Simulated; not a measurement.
# C$_{2}$HGaS: what the fields show

Input file:

```
crystal:
  periodic: [false, false, false]
  atoms:
    - {symbol: C, position_ang: [-1.038673, -0.104462, 0.224643]}
    - {symbol: C, position_ang: [-0.307269, -0.012484, -0.776590]}
    - {symbol: Ga, position_ang: [1.357804, -0.545065, 0.751195]}
    - {symbol: S, position_ang: [1.071167, -0.027279, -1.698203]}
    - {symbol: H, position_ang: [-1.882120, -0.115769, 0.893715]}
basis:
  gaussian: {orbitals: def2-TZVPD}
hamiltonian: {xc: pbe0}
output: {forces: true, orbitals: {seedname: orbitals}}
```

Launched as:

```sh
dft run input.yaml --threads 1 --pin off --max-ram 2610MiB --events-out events.jsonl --progress --plain --runs-dir runs
```

Geometry: PBE0-D3(BJ)/def2-SVP.

All numbers below come from isolated molecule in a Gaussian basis; Kohn-Sham density functional theory, functional PBE0.

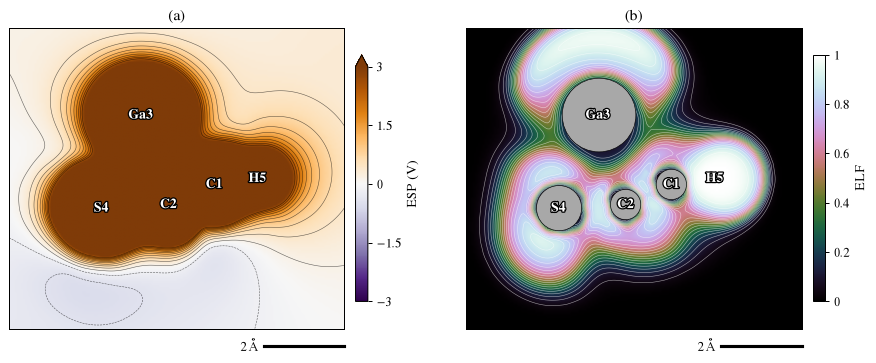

Figure 1. (a) molecular electrostatic potential; (b) electron localisation function on the molecular plane. Grey discs cover the atomic cores in the ELF map.

> Read the bonding off the picture.

The plane passes through C, Ga, S and H nuclei. C–C (1.24 Å): the ELF peaks at about 0.85 between the atoms (a short, multiple covalent bond). C–S (1.66 Å): the ELF peaks at about 0.90 between the atoms, as expected for a covalent bond. C–Ga (2.32 Å): the ELF peaks at about 0.60 in the valence shell of C, 0.7 Å from its nucleus, and is about 0.20 at the midpoint. Ga–S (2.52 Å): the ELF peaks at about 0.75 in the valence shell of S, 0.9 Å from its nucleus, and is about 0.50 at the midpoint. C–H (1.08 Å): the ELF climbs to about 1 towards the hydrogen, as it does in any bond to H; a covalent bond by its length. The ELF also peaks beside S4, away from the bonds: lone-pair regions. In this plane, outside the dense part of the molecule, the potential is most negative (−0.5 V) near S4.

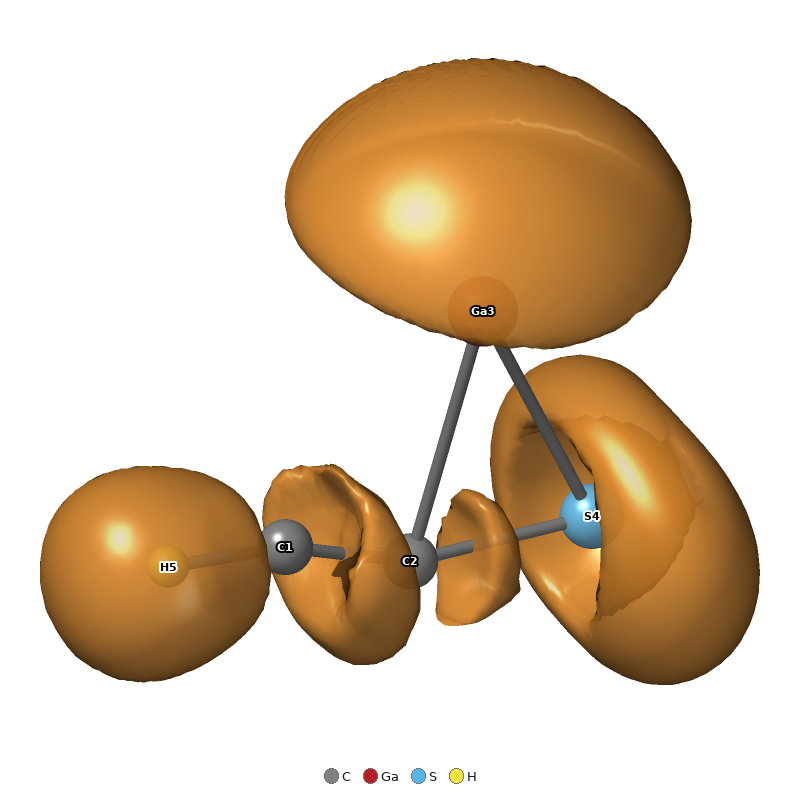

Figure 2. Isosurface of the ELF at 0.8 (orange), seen at a tilt. Only the valence region is drawn (cores and ρ < 0.01 e/Å³ removed).

> What do the ELF domains correspond to?

The surface consists of one region between bonded C–C atoms (shared pairs), one region between bonded C–S atoms (shared pairs), one region around a hydrogen nucleus, one lobe on Ga, pointing away from the bonds (lone pairs) and one region wrapped around S (its valence shell).

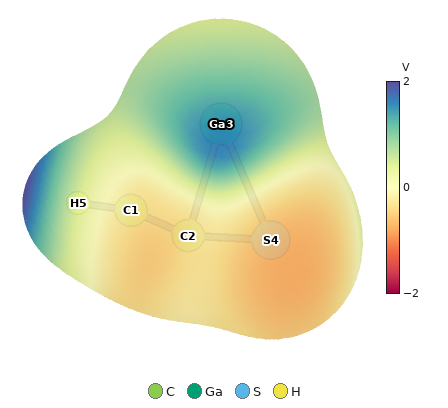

Figure 3. The molecular electrostatic potential painted on the density surface at 0.002 e/bohr³, seen across its widest extent; red is negative and blue positive.

> Describe the electrostatic potential map.

The most negative region (about −0.8 V) lies over S4, the most positive (about +1.9 V) over H5.

> What dipole moment does the calculation give?

Its dipole moment is 2.31 D.

The run behind this (5 atoms in its input) took 11 s of wall time on one thread of Intel Xeon Platinum 8259CL (Skylake/Cascade Lake). The host was shared, so the time is rough. The program was a development build.
